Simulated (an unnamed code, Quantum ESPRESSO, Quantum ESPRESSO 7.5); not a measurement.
# Ni(111), 4 layers, one monolayer of N on fcc sites: capacitance across a vacuum gap

How does the Fermi level of Ni(111), 4 layers, one monolayer of N on fcc sites move as charge is added against a counter-electrode?

Program: Quantum ESPRESSO 7.5. Level of theory: plane-wave DFT, PBE, GBRV ultrasoft pseudopotentials (geometry by the unnamed code with PAW datasets; geometry under PBE). Results are calculated unless marked as measured.

## Step 1: The structure

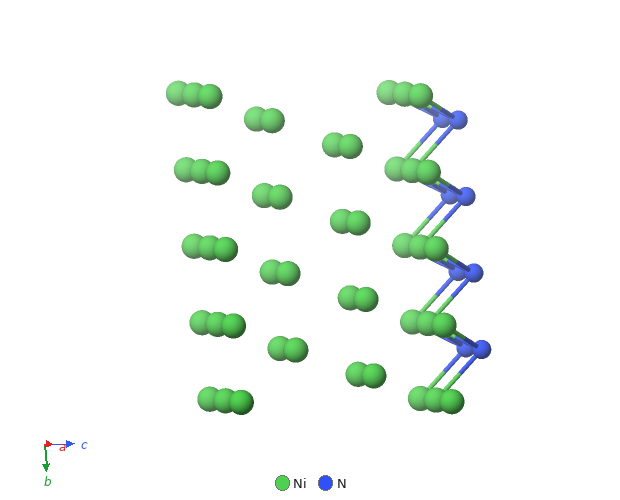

Start, viewed from the side, with the c axis across the page; nickel green, nitrogen blue. 2×4×1 cells are drawn. Bonds to atoms that aren't drawn are left out. Some periodic images of atoms are drawn too.

The cell holds 5 atoms: 4 Ni and 1 N. Cell: a = 2.489 Å, b = 2.489 Å, c = 24.097 Å, α = 90.0°, β = 90.0°, γ = 60.0°. It derives from Ni. Vacuum lies along c.

## Step 2: Relaxation with the unnamed code

The geometry comes first, from a plane-wave PAW code, so that the later runs on this slab share one structure.

File input.yaml:

```yaml
crystal:
  lattice:
    - [2.4890158698, 0.0, 0.0]
    - [1.2445079349, 2.1555509736, 0.0]
    - [0.0, 0.0, 24.0968188426]
  atoms:
    - { symbol: Ni, position: [0.0, 0.0, 0.3236941793], spin: 0.7 }
    - { symbol: Ni, position: [0.3333333333, 0.3333333333, 0.4080319901], spin: 0.7 }
    - { symbol: Ni, position: [0.6666666667, 0.6666666667, 0.4923698009], spin: 0.7 }
    - { symbol: Ni, position: [0.0, 0.0, 0.5767076116], spin: 0.7 }
    - { symbol: "N", position: [0.3333333333, 0.3333333333, 0.6314084978] }
magnetization:
  spin_polarized: true
kpoints:
  mp_grid: { grid: [12, 12, 1] }
hamiltonian:
  xc: pbe
scf:
  occupations: { method: fermi_dirac, width: 0.1 }
  convergence: { dr2_threshold: 1.0e-08 }
efield:
  axis: 3
  dipole_correction: true
  ramp_position: 0.97
  ramp_width: 0.04
relax:
  f_tol: 0.01
  constraints: [{ sites: [0, 1] }]
output:
  write_potential: true
  write_density: true
  volumetric_format: npy
```

Command:

```console
> dft run input.yaml --threads 4 --pin off --max-ram 8192MiB --backend cpu --events-out ev --progress --plain --runs-dir out
```

Numbers of over 12 decimals in the logs are rounded to 6 here.

The program printed:

```text
Engine: dft, aarch64-unknown-linux-gnu
Pseudopotentials: kind: paw
Pseudopotential: Ni, paw, valence charge 18, recommended cutoff 420 eV (normal), Ni.paw
Pseudopotential: N, paw, valence charge 5, recommended cutoff 420 eV (normal), N.paw
Functional definition: PBE
  parameter kappa = 0.804
  parameter beta = 0.066725
  exchange = pbe_x(kappa = kappa, mu = beta*pi^2/3)
  correlation = pbe_c(beta = beta)
Crystal: 5 atoms, lattice volume = 129.284 Å³
Basis set: ecut = 420 eV, 2439 PW (Γ), exchange–correlation on 36×36×324 points (8 copies of the dense FFT grid, shifted against one another)
Bands: 48, of which v1, the nominal top of the filled ones, is band 39 counted from 1 (38 counted from 0)
Symmetry: 6 space group operations
k-points: 19 of 144 (time reversal used)
Non-local potential: Ni, projectors of the file, l = 0: 3, l = 1: 2, l = 2: 3, l = 3: 1
Non-local potential: N, projectors of the file, l = 0: 2, l = 1: 2, l = 2: 1
PAW form: soft (Blöchl's): semilocal exchange-correlation on the pseudo side does not see the compensation charge
PAW one-centre angular grid: Ni, 590 points (default); XC on 64 Gauss nodes
PAW one-centre angular grid: N, 110 points (default); XC on 64 Gauss nodes
Initial density: superposition of atomic densities (neutral atoms: chi_scale 0, normalization atom)
Starting moments: Σ|m| = 2.8 μB on 4 of 5 sites
Initial wavefunctions: pseudopotential atomic-orbital guess
Functional: x = pbe(κ = 0.804, μ = 0.219515), c = pbe(β = 0.066725)
SCF iter   1: F=—  HF=-23737.323666 eV  |F-HF|=—  |Δ(HF+E_count)|=         —  Δρ=4.33e-2 (↑3.69e-2 ↓4.33e-2)  dr2=9.21e0  dr2_m=2.21e-1  M=2.731 μB ∫|m|=2.953 μB  β_m=1.00  ethr=3.10e-3  p=-0.000 e·Å  D=-7.68e-6 V/Å  ΔV_dip=0.00 eV  dr2_dipole=2.19e0  V_vac-E_F(+/−)=7.42/7.42 eV  ⟨swp⟩=10.6  Hψ=9197  notcnv=0  defer=20
Mixer restart at iter 1: flushing history
efield: sawtooth ramp at fractional position 0.9700 (set: `efield.ramp_position`, or a place that a band, a saddle search or an elastic batch's reference lends), width 0.0400; the density the first Hamiltonian is built on has a dipole p = -0.000 e·Å; the dipole correction subtracts the counter field D = -7.68e-6 V/Å, which shifts the + side's vacuum level by +0.00 eV against the − side's; the planar-averaged density in the ramp window peaks in size at 7.9e-6 e/Å³
preconditioner: auto → LDOS  [metal: Δε(μ)=0.017 eV  Ē_g=7.659 eV  σ=0.100 eV  W_gap=0.04  n_scr=18 (ndim 8)  ℏωp=21.9 eV  f_vac=0.570  D(μ)=7.63/eV (n_scr^D=90)]
spin=Collinear: LDOS preconditioning applied to the charge; magnetization (m = ρ↑ − ρ↓) channel mixes plain (no charge-response kernel on spin).
SCF iter   2: F=—  HF=-23737.284331 eV  |F-HF|=—  |Δ(HF+E_count)|=   3.93e-2  Δρ=2.15e-2 (↑2.15e-2 ↓1.80e-2)  dr2=4.25e0  dr2_m=2.37e-2  M=2.591 μB ∫|m|=2.975 μB  β_m=0.34  ethr=3.10e-3  p=-0.022 e·Å  D=-3.13e-2 V/Å  ΔV_dip=0.75 eV  dr2_dipole=1.33e0  V_vac-E_F(+/−)=7.35/6.59 eV  ⟨swp⟩=2.9  Hψ=3084  notcnv=0  defer=32
density mixer auto → msr1: a metal under ldos (density of states about μ 3.36 of a free-electron gas's, 18 screened modes)
SCF iter   3: F=—  HF=-23738.708739 eV  |F-HF|=—  |Δ(HF+E_count)|=    1.42e0  Δρ=1.29e-2 (↑1.29e-2 ↓8.57e-3)  dr2=1.31e0  dr2_m=4.36e-2  M=2.455 μB ∫|m|=2.933 μB  β_m=0.38  ethr=3.10e-3  p=-0.044 e·Å  D=-6.10e-2 V/Å  ΔV_dip=1.47 eV  dr2_dipole=4.48e-1  V_vac-E_F(+/−)=7.41/5.94 eV  ⟨swp⟩=3.0  Hψ=2437  notcnv=0  defer=33
SCF iter   4: F=—  HF=-23739.611358 eV  |F-HF|=—  |Δ(HF+E_count)|=   9.03e-1  Δρ=1.13e-2 (↑6.94e-3 ↓1.13e-2)  dr2=8.87e-2  dr2_m=9.24e-2  M=2.223 μB ∫|m|=2.769 μB  β_m=0.69  ethr=1.70e-3  p=-0.062 e·Å  D=-8.72e-2 V/Å  ΔV_dip=2.10 eV  dr2_dipole=2.23e-2  V_vac-E_F(+/−)=7.46/5.36 eV  ⟨swp⟩=2.4  Hψ=2311  notcnv=0  defer=39
SCF iter   5: F=—  HF=-23739.881128 eV  |F-HF|=—  |Δ(HF+E_count)|=         —  Δρ=1.60e-2 (↑1.07e-2 ↓1.60e-2)  dr2=5.87e-2  dr2_m=2.04e-1  M=1.774 μB ∫|m|=2.234 μB  β_m=0.69  ethr=1.15e-4  p=-0.068 e·Å  D=-9.52e-2 V/Å  ΔV_dip=2.29 eV  dr2_dipole=7.38e-3  V_vac-E_F(+/−)=7.47/5.17 eV  ⟨swp⟩=2.2  Hψ=3285  notcnv=0  defer=41
SCF iter   6: F=—  HF=-23739.878429 eV  |F-HF|=—  |Δ(HF+E_count)|=   2.70e-3  Δρ=6.39e-3 (↑4.42e-3 ↓6.39e-3)  dr2=2.44e-2  dr2_m=3.17e-2  M=1.746 μB ∫|m|=2.142 μB  β_m=0.85  ethr=7.62e-5  p=-0.065 e·Å  D=-9.04e-2 V/Å  ΔV_dip=2.18 eV  dr2_dipole=7.01e-3  V_vac-E_F(+/−)=7.41/5.23 eV  ⟨swp⟩=2.2  Hψ=2693  notcnv=0  defer=41
SCF iter   7: F=—  HF=-23739.899921 eV  |F-HF|=—  |Δ(HF+E_count)|=   2.15e-2  Δρ=4.32e-3 (↑4.32e-3 ↓4.12e-3)  dr2=8.83e-2  dr2_m=3.16e-3  M=1.642 μB ∫|m|=2.027 μB  β_m=0.63  ethr=3.17e-5  p=-0.073 e·Å  D=-1.02e-1 V/Å  ΔV_dip=2.46 eV  dr2_dipole=2.27e-2  V_vac-E_F(+/−)=7.45/4.99 eV  ⟨swp⟩=2.7  Hψ=3713  notcnv=0  defer=42
SCF iter   8: F=—  HF=-23739.889489 eV  |F-HF|=—  |Δ(HF+E_count)|=   1.04e-2  Δρ=1.22e-3 (↑9.74e-4 ↓1.22e-3)  dr2=2.52e-3  dr2_m=4.76e-4  M=1.657 μB ∫|m|=2.030 μB  β_m=0.54  ethr=3.17e-5  p=-0.068 e·Å  D=-9.54e-2 V/Å  ΔV_dip=2.30 eV  dr2_dipole=1.08e-5  V_vac-E_F(+/−)=7.41/5.11 eV  ⟨swp⟩=2.6  Hψ=3896  notcnv=0  defer=43
SCF iter   9: F=—  HF=-23739.888952 eV  |F-HF|=—  |Δ(HF+E_count)|=   5.37e-4  Δρ=4.66e-4 (↑4.19e-4 ↓4.66e-4)  dr2=1.75e-4  dr2_m=2.00e-4  M=1.665 μB ∫|m|=2.034 μB  β_m=0.75  ethr=3.28e-6  p=-0.068 e·Å  D=-9.58e-2 V/Å  ΔV_dip=2.31 eV  dr2_dipole=3.36e-5  V_vac-E_F(+/−)=7.41/5.10 eV  ⟨swp⟩=3.4  Hψ=3589  notcnv=0  defer=43
SCF iter  10: F=—  HF=-23739.889029 eV  |F-HF|=—  |Δ(HF+E_count)|=   7.75e-5  Δρ=2.62e-4 (↑2.11e-4 ↓2.62e-4)  dr2=2.63e-4  dr2_m=1.47e-5  M=1.658 μB ∫|m|=2.024 μB  β_m=0.69  ethr=2.27e-7  p=-0.069 e·Å  D=-9.64e-2 V/Å  ΔV_dip=2.32 eV  dr2_dipole=2.26e-5  V_vac-E_F(+/−)=7.41/5.08 eV  ⟨swp⟩=2.3  Hψ=3395  notcnv=0  defer=43
SCF iter  11: F=—  HF=-23739.888989 eV  |F-HF|=—  |Δ(HF+E_count)|=   3.96e-5  Δρ=1.55e-4 (↑1.38e-4 ↓1.55e-4)  dr2=6.94e-5  dr2_m=3.58e-6  M=1.656 μB ∫|m|=2.022 μB  β_m=0.60  ethr=2.27e-7  p=-0.069 e·Å  D=-9.64e-2 V/Å  ΔV_dip=2.32 eV  dr2_dipole=9.75e-7  V_vac-E_F(+/−)=7.41/5.09 eV  ⟨swp⟩=2.3  Hψ=3315  notcnv=0  defer=43
SCF iter  12: F=—  HF=-23739.888980 eV  |F-HF|=—  |Δ(HF+E_count)|=   9.93e-6  Δρ=6.11e-5 (↑5.35e-5 ↓6.11e-5)  dr2=1.57e-5  dr2_m=2.04e-6  M=1.656 μB ∫|m|=2.021 μB  β_m=0.53  ethr=9.01e-8  p=-0.069 e·Å  D=-9.65e-2 V/Å  ΔV_dip=2.32 eV  dr2_dipole=2.93e-6  V_vac-E_F(+/−)=7.41/5.09 eV  ⟨swp⟩=2.1  Hψ=2597  notcnv=0  defer=43
[...]
density mixer auto → msr1: a metal under ldos (density of states about μ 2.88 of a free-electron gas's, 18 screened modes)
SCF iter   3: F=—  HF=-23740.238192 eV  |F-HF|=—  |Δ(HF+E_count)|=   1.62e-4  Δρ=5.42e-4 (↑5.42e-4 ↓5.24e-4)  dr2=1.76e-4  dr2_m=4.18e-5  M=1.721 μB ∫|m|=2.090 μB  β_m=0.63  ethr=6.11e-7  p=-0.070 e·Å  D=-9.83e-2 V/Å  ΔV_dip=2.37 eV  dr2_dipole=5.48e-6  V_vac-E_F(+/−)=7.45/5.08 eV  ⟨swp⟩=2.0  Hψ=2377  notcnv=0  defer=52
SCF iter   4: F=—  HF=-23740.238360 eV  |F-HF|=—  |Δ(HF+E_count)|=   1.68e-4  Δρ=1.83e-4 (↑1.83e-4 ↓1.33e-4)  dr2=3.31e-5  dr2_m=1.03e-5  M=1.720 μB ∫|m|=2.089 μB  β_m=0.76  ethr=2.28e-7  p=-0.070 e·Å  D=-9.83e-2 V/Å  ΔV_dip=2.37 eV  dr2_dipole=4.43e-6  V_vac-E_F(+/−)=7.45/5.08 eV  ⟨swp⟩=2.1  Hψ=2699  notcnv=0  defer=52
SCF iter   5: F=—  HF=-23740.238390 eV  |F-HF|=—  |Δ(HF+E_count)|=   2.97e-5  Δρ=1.43e-4 (↑1.30e-4 ↓1.43e-4)  dr2=7.47e-5  dr2_m=1.19e-6  M=1.720 μB ∫|m|=2.088 μB  β_m=0.58  ethr=4.30e-8  p=-0.070 e·Å  D=-9.83e-2 V/Å  ΔV_dip=2.37 eV  dr2_dipole=7.44e-6  V_vac-E_F(+/−)=7.45/5.08 eV  ⟨swp⟩=2.4  Hψ=3389  notcnv=0  defer=52
SCF iter   6: F=—  HF=-23740.238371 eV  |F-HF|=—  |Δ(HF+E_count)|=   1.87e-5  Δρ=3.79e-5 (↑3.43e-5 ↓3.79e-5)  dr2=9.80e-7  dr2_m=1.22e-6  M=1.719 μB ∫|m|=2.088 μB  β_m=0.77  ethr=4.30e-8  p=-0.070 e·Å  D=-9.84e-2 V/Å  ΔV_dip=2.37 eV  dr2_dipole=1.70e-7  V_vac-E_F(+/−)=7.45/5.08 eV  ⟨swp⟩=3.1  Hψ=3507  notcnv=0  defer=52
SCF iter   7: F=—  HF=-23740.238372 eV  |F-HF|=—  |Δ(HF+E_count)|=   8.45e-7  Δρ=2.49e-5 (↑1.75e-5 ↓2.49e-5)  dr2=1.91e-6  dr2_m=1.50e-7  M=1.719 μB ∫|m|=2.088 μB  β_m=0.71  ethr=1.27e-9  p=-0.070 e·Å  D=-9.83e-2 V/Å  ΔV_dip=2.37 eV  dr2_dipole=3.73e-9  V_vac-E_F(+/−)=7.45/5.08 eV  ⟨swp⟩=2.9  Hψ=3643  notcnv=0  defer=52
SCF iter   8: F=—  HF=-23740.238372 eV  |F-HF|=—  |Δ(HF+E_count)|=   2.27e-7  Δρ=9.80e-6 (↑7.92e-6 ↓9.80e-6)  dr2=1.38e-7  dr2_m=4.14e-8  M=1.719 μB ∫|m|=2.087 μB  β_m=0.79  ethr=1.27e-9  p=-0.070 e·Å  D=-9.84e-2 V/Å  ΔV_dip=2.37 eV  dr2_dipole=2.62e-9  V_vac-E_F(+/−)=7.45/5.08 eV  ⟨swp⟩=2.1  Hψ=2740  notcnv=0  defer=52
SCF iter   9: F=—  HF=-23740.238372 eV  |F-HF|=—  |Δ(HF+E_count)|=   9.12e-8  Δρ=6.77e-6 (↑6.77e-6 ↓6.45e-6)  dr2=1.14e-7  dr2_m=4.11e-9  M=1.719 μB ∫|m|=2.087 μB  β_m=0.65  ethr=1.79e-10  p=-0.070 e·Å  D=-9.84e-2 V/Å  ΔV_dip=2.37 eV  dr2_dipole=3.04e-12  V_vac-E_F(+/−)=7.45/5.08 eV  ⟨swp⟩=2.7  Hψ=3480  notcnv=0  defer=52
SCF iter  10: F=—  HF=-23740.238372 eV  |F-HF|=—  |Δ(HF+E_count)|=   2.39e-8  Δρ=2.00e-6 (↑2.00e-6 ↓1.55e-6)  dr2=4.00e-8  dr2_m=2.73e-9  M=1.719 μB ∫|m|=2.087 μB  β_m=0.70  ethr=1.48e-10  p=-0.070 e·Å  D=-9.84e-2 V/Å  ΔV_dip=2.37 eV  dr2_dipole=1.35e-8  V_vac-E_F(+/−)=7.45/5.08 eV  ⟨swp⟩=2.7  Hψ=3363  notcnv=0  defer=52
SCF iter  11: F=—  HF=-23740.238372 eV  |F-HF|=—  |Δ(HF+E_count)|=   1.37e-8  Δρ=1.65e-6 (↑1.65e-6 ↓9.61e-7)  dr2=2.12e-8  dr2_m=1.76e-9  M=1.719 μB ∫|m|=2.087 μB  β_m=0.75  ethr=5.20e-11  p=-0.070 e·Å  D=-9.84e-2 V/Å  ΔV_dip=2.37 eV  dr2_dipole=5.65e-9  V_vac-E_F(+/−)=7.45/5.08 eV  ⟨swp⟩=1.5  Hψ=2045  notcnv=0  defer=52
SCF iter  12: F=—  HF=-23740.238372 eV  |F-HF|=—  |Δ(HF+E_count)|=   4.59e-9  Δρ=9.58e-7 (↑3.02e-7 ↓9.58e-7)  dr2=2.68e-9  dr2_m=2.72e-10  M=1.719 μB ∫|m|=2.087 μB  β_m=0.72  ethr=2.75e-11  p=-0.070 e·Å  D=-9.84e-2 V/Å  ΔV_dip=2.37 eV  dr2_dipole=2.11e-10  V_vac-E_F(+/−)=7.45/5.08 eV  ⟨swp⟩=2.1  Hψ=2446  notcnv=0  defer=52
SCF iter  13: F=-23740.238372 eV  HF=-23740.238372 eV  |F-HF|=1.08e-9  |Δ(HF+E_count)|=   1.15e-9  Δρ=9.59e-7 (↑6.23e-7 ↓9.59e-7)  dr2=2.28e-9  dr2_m=6.74e-11  M=1.719 μB ∫|m|=2.087 μB  ethr=3.48e-12  p=-0.070 e·Å  D=-9.84e-2 V/Å  ΔV_dip=2.37 eV  dr2_dipole=9.68e-12  V_vac-E_F(+/−)=7.45/5.08 eV  ⟨swp⟩=6.8  Hψ=12229  notcnv=0
SCF 5 converged in 13 iterations: F = -23740.238372 eV  dr2 = 2.28e-9
relax step   5: F+E_penalty+E_count = -23740.23837164 eV  Δ(F+E_penalty+E_count) = -1.345e-3 eV  max|allowed force component| = 3.777e-3 eV/Å  Δτ_max = 0.0181 Å  (13 SCF iters, accepted)
NSCF: frozen V_eff on 19 k-points
the band table was solved once a step of the walk had ended and its energy, with any forces and stress, was formed, with the checks that follow a solve (9495 applications of the Hamiltonian). They found nothing against the state; the energy, forces and stress were not computed again (output.eigenvalues in the input reference)
WARN: The output density's exchange-correlation potential varies sharply where the density is thin. Do not read a vacuum level from v_tot or v_xc, or from such a field of the output density. On a cell that repeats whose density bears no net charge and no dipole along the vacuum's axis use v_es (v_loc + v_h of the components); under efield.dipole_correction with no amplitude use v_es + v_field, which holds any externa [...]
SCF converged after 13 iterations
Magnetization: 1.7188 μB (39.3594 up, 37.6406 down)
Absolute magnetization: 2.0985 μB (∫|ρ↑−ρ↓|, with the PAW one-centre terms)
Spin contamination: 0.0695 ħ² per cell (⟨S²⟩ above its minimum at these occupations)
Per-site moments (μB) at R_I (Å): [(0.705310, 1.026719), (0.676327, 1.024133), (0.497917, 1.024133), (-0.00382076, 0.746693), (-0.025776, 0.746693)]
Free energy (F): -23740.238372 eV
Harris-Foulkes:  -23740.238372 eV  (|F-HF|=1.08e-9)
Internal energy: -23740.038217 eV  (E = F + TS)
E sigma→0 (E₀):  -23740.138294 eV
Entropy (-TS):   -0.200155 eV (-40.031 meV/atom)
Fermi energy:    2.747713 eV
Dipole field:    D = -0.098352 V/Å  (p = -0.070269 e·Å, saw-weighted, corrected)
Work function:   Φ+ = 7.4529 eV   Φ− = 5.0830 eV
Levels:          The Fermi level and band energies are counted from a zero that moves with the ramp; work functions are not
--- Per-component energies (eV) ---
  E_band       = -2287.105175
  E_kinetic    = 1253.995812
  E_local      = -180285.931911  (includes V_loc(G=0)·N_el)
  E_nonlocal   = 2587.106908
  E_hartree    = 88393.902884
  E_xc         = -397.884373
  E_vxc        = -511.821924  (∫ρ·V_xc dr)
  E_paw        = -6642.176318  (= ΣΔE_a)
  E_vpaw       = -2113.260976  (= ΣTr[D̂ρ^β])
  E_aug_tail   = 0.002203  (compensation charges beyond the density's cutoff)
  E_efield     = 0.003456  (sawtooth field / dipole correction)
  E_vefield    = -4.995145  (∫n·V_field dr)
  E_ewald      = 71350.943121
  E_smearing   = -0.200155  (= −TS)
  E_closure    = -0.000000  (closes the sum)
  Σ components = -23740.238372   (vs F -23740.238372, Δ=0.00e0)
--- Forces (eV/Å), atoms counted from 1 ---
  atom   1  Ni    -0.00000000    -0.00000000     0.15482173
  atom   2  Ni    -0.00000000     0.00000000    -0.15273138
  atom   3  Ni     0.00000000    -0.00000000     0.00369605
  atom   4  Ni     0.00000000    -0.00000000    -0.00377736
  atom   5  N      0.00000000    -0.00000000    -0.00200055
  max |Σ_I F_I| component: 8.50e-6 eV/Å
--- Band table (eV; the first three rows and the last of 38) ---
  k-point 0 ↑: bands = [... 35 lower, 1.5434, 1.8360, 1.8360, 2.1279, 2.1279, 2.1614, 2.7284, 5.6633, ... 5 higher]
  k-point 1 ↑: bands = [... 35 lower, 1.5067, 1.5927, 1.8395, 2.0093, 2.1321, 2.4239, 3.4293, 5.3571, ... 5 higher]
  k-point 2 ↑: bands = [... 35 lower, 1.4673, 1.5394, 1.8318, 2.1238, 2.1421, 2.8783, 4.4121, 4.9342, ... 5 higher]
  k-point 18 ↓: bands = [... 35 lower, 2.2556, 2.7561, 2.8208, 3.0477, 4.2321, 7.7296, 8.0686, 8.4794, ... 5 higher]
--- Relaxed structure (5 steps of the walk, 5 accepted, 0 SCFs on fresh bases) ---
  F+E_penalty+E_count = -23740.23837164 eV   max|allowed force component| = 3.777e-3 eV/Å
  atoms:
    - { symbol: Ni, position: [-1.4802973661453342e-17, -1.4802973661453345e-17, 0.3236941793] }
    - { symbol: Ni, position: [0.333333, 0.333333, 0.4080319901] }
    - { symbol: Ni, position: [0.666667, 0.666667, 0.492051] }
    - { symbol: Ni, position: [-1.4802973661453342e-17, -1.4802973661453345e-17, 0.581000] }
    - { symbol: N, position: [0.333333, 0.333333, 0.626680] }
```

It took 48 s on 4 threads of Arm Neoverse V2, shared host; peak memory 0.54 GiB.

The steps of the relaxation:

```
step  energy less that of the first step (eV)  largest force component (eV/Å)
   1                                   0.0000                          3.1062
   2                                  -0.1766                          2.3415
   3                                  -0.3246                          0.8918
   4                                  -0.3480                          0.1261
   5                                  -0.3494                          0.0038
```

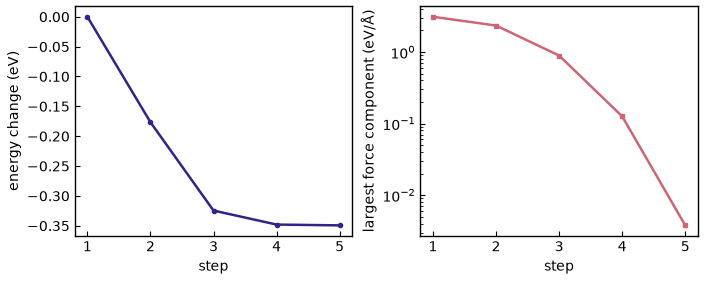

Energy and largest force along the relaxation.

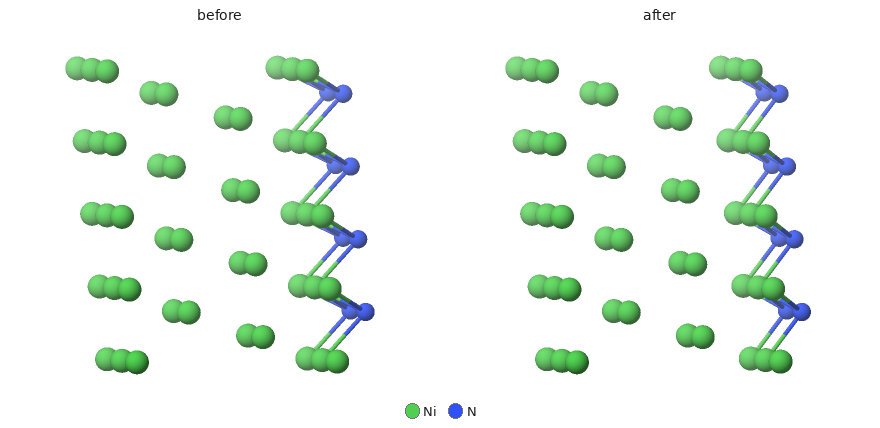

Before and after, at one scale. Bonds to atoms that aren't drawn are left out.

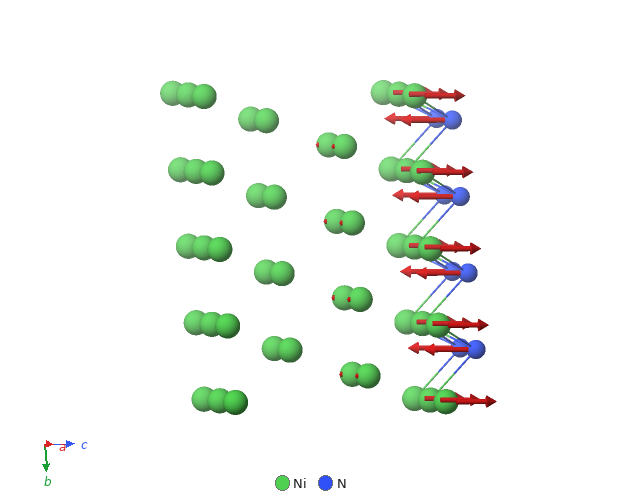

Displacements in the relaxation, exaggerated; the longest in the cell stands for 0.11 Å. Bonds to atoms that aren't drawn are left out. 2×4×1 cells are drawn. Some periodic images of atoms are drawn too.

The atoms that moved most (Å):

```
atom     dx     dy      dz  length
  N5  0.000  0.000  -0.114   0.114
 Ni4  0.000  0.000   0.103   0.103
 Ni3  0.000  0.000  -0.008   0.008
```

Final coordinates:

```cif
data_structure
_symmetry_space_group_name_H-M 'P 1'
_symmetry_Int_Tables_number 1
_cell_length_a 2.4890
_cell_length_b 2.4890
_cell_length_c 24.0968
_cell_angle_alpha 90.000
_cell_angle_beta 90.000
_cell_angle_gamma 60.000
_cell_volume 129.28
loop_
_atom_site_label
_atom_site_type_symbol
_atom_site_fract_x
_atom_site_fract_y
_atom_site_fract_z
_atom_site_occupancy
Ni1 Ni 0.00000 0.00000 0.32369 1
Ni2 Ni 0.33333 0.33333 0.40803 1
Ni3 Ni 0.66667 0.66667 0.49205 1
Ni4 Ni 0.00000 0.00000 0.58100 1
N5 N 0.33333 0.33333 0.62668 1
```

The relaxation lowers the energy by 70 meV an atom. Held were the atoms numbered 1 and 2; the forces quoted are those on the free ones.

This step gave:

```
free energy                     : -23740.2384 eV
energy at zero smearing         : -23740.1383 eV
smearing term TS                : 0.2002 eV
Fermi energy                    : 2.748 eV
magnetization                   : 1.719 μB
absolute magnetization          : 2.098 μB
site moments                    : 0.7053, 0.6763, 0.4979, -0.003821, -0.02578 μB
symmetry operations             : 6
work function of the upper face : 7.453 eV
work function of the lower face : 5.083 eV
dipole along the normal         : -0.07027 e·Å
```

(Part 1 of 7 ends here.)

[Logs are printed without paths, hosts, clocks, repeated set-up lines and the standing remarks that a program may print on its own settings, such as how far it seeks lower states.]

[Hosts, paths, dates, database ids (printed as entryN), source tags and the programs' standing remarks are cut or masked in the printed files.]

[Maps of the electrostatic potential energy from the unnamed code leave out the sawtooth potential of an applied field or a dipole correction, so their vacuum need not be flat; planar profiles and work functions include it.]
